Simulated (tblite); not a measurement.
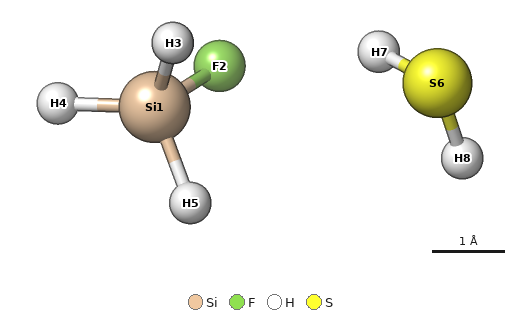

Figure 1. The structure as given in the input (ball-and-stick view, seen on its broad side; atoms are numbered from 1 in the order of the input). Bond lengths as drawn: F–Si 1.61 Å, H–S 1.32 to 1.33 Å and H–Si 1.45 Å.

## Run report: SiH₅SF, molecular dynamics

- system: SiH₅SF, SMILES F[SiH3].S
- method: GFN2-xTB Langevin dynamics, gas phase (tblite 0.8.0)

**The input**
```
{"job": {"kind": "md", "xc": "GFN2-xTB", "basis": "xTB", "temperature": 500.0, "steps": 2000}, "charge": 0, "multiplicity": 1, "parts": [{"atoms": "0-4", "charge": 0, "multiplicity": 1}, {"atoms": "5-7", "charge": 0, "multiplicity": 1}]}
Si    -0.162910     0.032214     0.190240
F      0.880974    -0.545298    -0.896903
H      0.666254     0.416035     1.319718
H     -0.817444     1.147064    -0.473471
H     -1.046183    -1.090417     0.462272
S      2.201341    -3.047166     1.323398
H      2.189183    -2.214825     0.293388
H      1.540027    -3.979454     0.649516
```

The first line tells a small driver script what to run in tblite; the rest is the geometry in Å.

Hardware: 1 CPU thread, shared host.

Launch command:
```bash
OMP_NUM_THREADS=1 python <driver script> task.json out
```

**The program's output**
```
t/fs     T/K      E/eV
    0.0   438.6   -335.19006
   75.0   392.7   -334.94114
  150.0   518.0   -335.01245
  225.0   475.1   -334.90614
  300.0   597.0   -334.80158
  375.0   445.9   -334.84246
  450.0   802.2   -334.98487
  525.0   332.2   -334.58480
  600.0   492.3   -334.70865
  675.0   494.8   -334.90993
  750.0   414.7   -334.91515
  825.0   393.1   -334.97905
  900.0   330.0   -334.94740
  975.0   394.6   -334.92756
```

**Trajectory as extended XYZ (Å, eV, eV/Å), 14 frames, from step=0 to step=1950**
```
8
Properties=species:S:1:pos:R:3:forces:R:3 step=0 time_fs=0.0 energy=-335.19006 temperature=438.6
Si   -0.8443    1.1924   -0.1683    0.0040  -0.0030  -0.0060
F     0.1996    0.6149   -1.2554   -0.0080   0.0030   0.0070
H    -0.0152    1.5763    0.9612   -0.0010   0.0000  -0.0030
H    -1.4988    2.3073   -0.8320    0.0040  -0.0060   0.0030
H    -1.7276    0.0698    0.1038    0.0010   0.0030  -0.0010
S     1.5199   -1.8869    0.9649   -0.0020  -0.0020   0.0010
H     1.5078   -1.0546   -0.0651    0.0020   0.0020  -0.0010
H     0.8586   -2.8192    0.2910    0.0000   0.0020   0.0000
8
Properties=species:S:1:pos:R:3:forces:R:3 step=150 time_fs=75.0 energy=-334.94114 temperature=392.7
Si   -0.9459    1.1572   -0.1370   -0.9040   0.6330   0.9430
F     0.1982    0.4935   -0.9781    1.2570  -0.1900  -1.0820
H    -0.3516    1.1002    1.2257   -0.4710  -0.0060  -0.4390
H    -1.1550    2.5791   -0.5287    0.0960  -0.5930   0.0470
H    -1.9993    0.2337   -0.5825   -0.0740   0.3380   0.3920
S     1.4120   -1.6143    0.6917    1.0740   0.1240  -0.2030
H     2.6350   -1.2812    1.1990   -0.6680  -0.1900  -0.1730
H     1.8594   -1.3672   -0.5618   -0.3100  -0.1170   0.5150
8
Properties=species:S:1:pos:R:3:forces:R:3 step=300 time_fs=150.0 energy=-335.01245 temperature=518.0
Si   -0.9828    1.1668   -0.0124   -0.3060   0.4390  -0.2220
F     0.1399    0.9041   -1.1477   -0.0720   0.2510   0.1580
H    -0.7209    0.2083    0.9942    0.2550  -0.7700   0.6470
H    -0.7713    2.4744    0.6745   -0.1760  -0.3730  -0.7190
H    -2.2146    0.7584   -0.7144    0.2830   0.4700   0.1310
S     1.8089   -1.6753    0.6099   -0.3920  -0.2660   0.7830
H     2.9491   -2.0700    0.1314    0.6650  -0.3070  -0.1620
H     1.6309   -0.9084   -0.4133   -0.2560   0.5550  -0.6160
8
Properties=species:S:1:pos:R:3:forces:R:3 step=450 time_fs=225.0 energy=-334.90614 temperature=475.1
Si   -0.8847    1.3995   -0.0013    0.3500  -0.1670  -0.2070
F    -0.0063    1.6232   -1.3893   -0.8780  -0.3000   0.9500
H    -0.6791    0.0165    0.4495    0.3420   0.2190  -0.2090
H    -0.3238    2.4449    0.8424   -0.0040  -0.0840  -0.0760
H    -2.3508    1.4557   -0.0343    0.2060   0.3030  -0.4440
S     2.4393   -1.4540    0.6069    0.1540  -0.9850   0.6320
H     2.1547   -2.6270   -0.0456    0.0680   1.0170   0.0350
H     2.1726   -0.5678   -0.3104   -0.2370  -0.0040  -0.6800
8
Properties=species:S:1:pos:R:3:forces:R:3 step=600 time_fs=300.0 energy=-334.80158 temperature=597.0
Si   -0.7654    1.5929   -0.3431    1.4530  -1.1610   0.3310
F    -0.0122    1.9644   -1.7224   -0.2210   0.1420   0.4020
H    -0.1892    0.2248   -0.0718   -0.6480   0.2720  -0.4690
H    -0.1470    2.1689    0.8484   -0.2140   0.6770  -0.2040
H    -2.1554    1.7919   -0.5921   -0.3710   0.0660  -0.0500
S     3.0200   -1.2665    0.6421   -1.1510  -0.9100   0.5390
H     2.2174   -2.3177    1.0621    0.9540   0.4390  -0.3900
H     1.9371   -0.5472    0.9145    0.1980   0.4760  -0.1600
8
Properties=species:S:1:pos:R:3:forces:R:3 step=750 time_fs=375.0 energy=-334.84246 temperature=445.9
Si   -0.8366    1.8852   -0.7249    0.9930   0.4750  -1.8920
F     0.3333    1.9956   -1.9404   -0.8490  -0.0700   1.3610
H    -1.3609    0.6075   -1.1491   -0.2380  -0.0900   0.2160
H    -0.2883    2.0051    0.5962    0.3400  -0.1980   0.3440
H    -1.5357    3.1310   -1.0028   -0.2460  -0.1220  -0.0180
S     3.6190   -1.4132    0.7981   -1.2750  -1.1500  -1.6330
H     4.1995   -0.7241    1.6590    1.0760   1.3050   1.6030
H     2.6395   -0.5159    0.6350    0.1980  -0.1500   0.0190
8
Properties=species:S:1:pos:R:3:forces:R:3 step=900 time_fs=450.0 energy=-334.98487 temperature=802.2
Si   -0.7682    1.9199   -0.8445    0.1460  -0.3340   0.4480
F     0.7124    1.7562   -1.4923   -0.4050   0.1960   0.0000
H    -1.3539    0.5609   -1.1803    0.3130   0.9460   0.3790
H    -0.3702    2.2757    0.5818   -0.4280  -0.3790  -0.9270
H    -1.5366    3.0384   -1.4474    0.3910  -0.4390   0.1080
S     3.4412   -1.5397    1.0803    0.0290  -0.0170  -0.1720
H     3.6707   -0.2387    1.0563   -0.0060   0.1410   0.1150
H     3.6140   -1.5984   -0.2366   -0.0390  -0.1150   0.0510
8
Properties=species:S:1:pos:R:3:forces:R:3 step=1050 time_fs=525.0 energy=-334.58480 temperature=332.2
Si   -0.5286    2.0078   -0.7469   -2.9200   0.8500   2.3240
F     0.9135    1.8410   -1.2944    1.4330  -0.4010  -1.0790
H    -1.3069    0.6605   -0.6375    1.0420   1.1850  -0.1820
H    -0.1913    2.8234    0.5081   -0.0980  -0.9790  -0.5240
H    -1.4993    3.0364   -1.2494    0.5530  -0.6710  -0.5350
S     3.5032   -1.4343    1.2322    0.0160  -0.0390  -0.7260
H     3.0260   -0.9468    0.0499    0.3390  -0.3300   0.6050
H     4.3443   -2.3173    0.6464   -0.3640   0.3840   0.1170
8
Properties=species:S:1:pos:R:3:forces:R:3 step=1200 time_fs=600.0 energy=-334.70865 temperature=492.3
Si   -0.3285    1.8600   -0.4983   -0.2960  -1.3060  -1.4040
F     1.2265    2.1738   -0.9516   -0.9760  -0.5600   0.6560
H    -0.9506    0.9339   -1.5778    0.8310   0.5660   0.7150
H    -0.8288    1.2264    0.7362    0.7460   0.3020  -0.0740
H    -0.8979    3.1213   -0.7796   -0.2910   0.9820   0.1130
S     3.4009   -1.4143    1.3186   -0.5600  -0.1500   0.6590
H     3.3575   -1.1037    0.0623   -0.1600   0.2080  -0.7690
H     4.6986   -1.4406    1.2822    0.7070  -0.0430   0.1050
8
Properties=species:S:1:pos:R:3:forces:R:3 step=1350 time_fs=675.0 energy=-334.90993 temperature=494.8
Si   -0.2551    1.4948   -0.2466   -1.0760   0.5060   0.2970
F     1.0141    2.3475   -0.7269    0.2030  -0.0900  -0.5210
H    -1.3614    1.3335   -1.3222    1.1300   0.1830   0.8640
H     0.3006    0.2538    0.2642   -0.0470  -0.0550  -0.1700
H    -0.6085    2.4386    0.8617   -0.1920  -0.5590  -0.4630
S     3.4001   -1.2900    1.5596   -0.1560  -0.8540   1.3450
H     3.7866   -0.5347    0.6140    0.4880   0.9050  -1.0740
H     4.5106   -1.0800    2.2941   -0.3510  -0.0360  -0.2790
8
Properties=species:S:1:pos:R:3:forces:R:3 step=1500 time_fs=750.0 energy=-334.91515 temperature=414.7
Si   -0.1323    1.0707   -0.1833    0.6700   0.9350   0.2300
F     0.6469    2.3485   -0.8618   -0.6160  -0.1820   0.4900
H    -1.3374    0.8954   -0.9283   -0.5170  -0.0130  -0.2780
H     0.9117    0.1717   -0.5743    0.2200  -0.7070   0.2000
H    -0.4093    1.3175    1.2587    0.2590  -0.0480  -0.6310
S     3.6650   -1.3466    1.7524   -0.3290   1.0710  -0.9930
H     3.7321   -0.2851    0.8570   -0.4350  -0.8490   0.6370
H     4.9449   -1.1708    1.8857    0.7470  -0.2080   0.3460
8
Properties=species:S:1:pos:R:3:forces:R:3 step=1650 time_fs=825.0 energy=-334.97905 temperature=393.1
Si    0.0476    0.8760   -0.0720    0.0520   0.9210   0.3480
F     0.6857    2.0770   -0.9849   -0.3560  -0.7560   0.5190
H    -0.0670   -0.3250   -0.8186    0.1350  -0.5790  -0.6550
H     0.9133    0.6775    1.0878    0.0020   0.1990  -0.1770
H    -1.3099    1.2783    0.2947    0.1800   0.2060  -0.0300
S     3.8125   -1.6355    1.9476   -0.8300  -0.2020   0.4500
H     4.6275   -0.5992    2.0059    0.3990  -0.1490  -0.3780
H     4.3951   -2.4214    1.0563    0.4190   0.3590  -0.0780
8
Properties=species:S:1:pos:R:3:forces:R:3 step=1800 time_fs=900.0 energy=-334.94740 temperature=330.0
Si    0.0101    0.8070   -0.0457   -0.1120  -2.0360   1.4160
F     0.7080    1.8793   -0.9096    0.9270   1.7680  -1.3360
H     0.7111   -0.4215   -0.4631   -0.3270   0.1610   0.0440
H     0.3828    1.1016    1.3323   -0.1010   0.0800   0.0120
H    -1.4016    0.8635   -0.2867   -0.3760   0.0210  -0.1310
S     4.1016   -1.8575    2.2716   -0.3270  -0.8380  -1.2490
H     4.7772   -0.9532    2.8466    0.7180   1.1410   1.0310
H     4.8297   -1.6034    1.1618   -0.4010  -0.2980   0.2140
8
Properties=species:S:1:pos:R:3:forces:R:3 step=1950 time_fs=975.0 energy=-334.92756 temperature=394.6
Si   -0.1254    0.6234   -0.0742   -0.1550   0.1360  -0.1460
F     0.5140    1.9006   -0.8348    0.0360  -0.3510  -0.0710
H     0.3527   -0.6711   -0.6788   -0.0770   0.7650   0.4050
H     0.3750    0.9586    1.2974   -0.4000  -0.4330  -0.5960
H    -1.5626    0.7965   -0.4451    0.6020  -0.1260   0.4160
S     4.0671   -1.8487    2.3861   -0.5850   0.3500  -0.2700
H     2.9916   -1.0488    2.0502    0.7790  -0.7330   0.0210
H     4.0278   -2.6493    1.3044   -0.2010   0.3920   0.2410
```

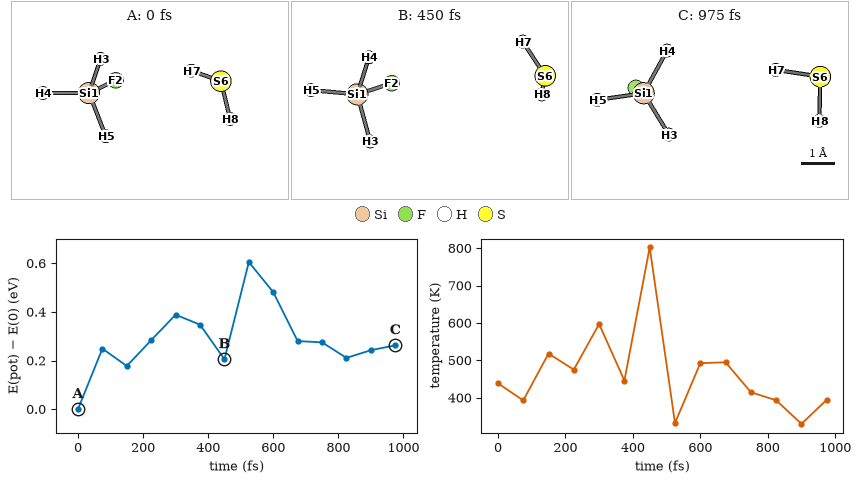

Figure 2. Frames of the molecular dynamics (ball-and-stick, seen at a tilt) above the curves, on which the letters mark them. The trajectory kept here has 14 frames over 975 fs. The temperature starts at 439 K, ranges from 330 to 802 K and averages 407 K over the second half. The potential energy ends 0.262 eV above its first value. After an unweighted best fit of the last frame on the first, the root-mean-square displacement is 1.65 Å.

**Results in brief**

| quantity | value |
| --- | --- |
| outcome | finished |
| mean temperature over the second half | 407 K |
| trajectory | 14 frames kept, 975 fs |
| wall time | 10 s |
| peak memory | 0.3 GiB |

Hardware: one thread of Arm Neoverse N1. The machine was shared with other jobs.
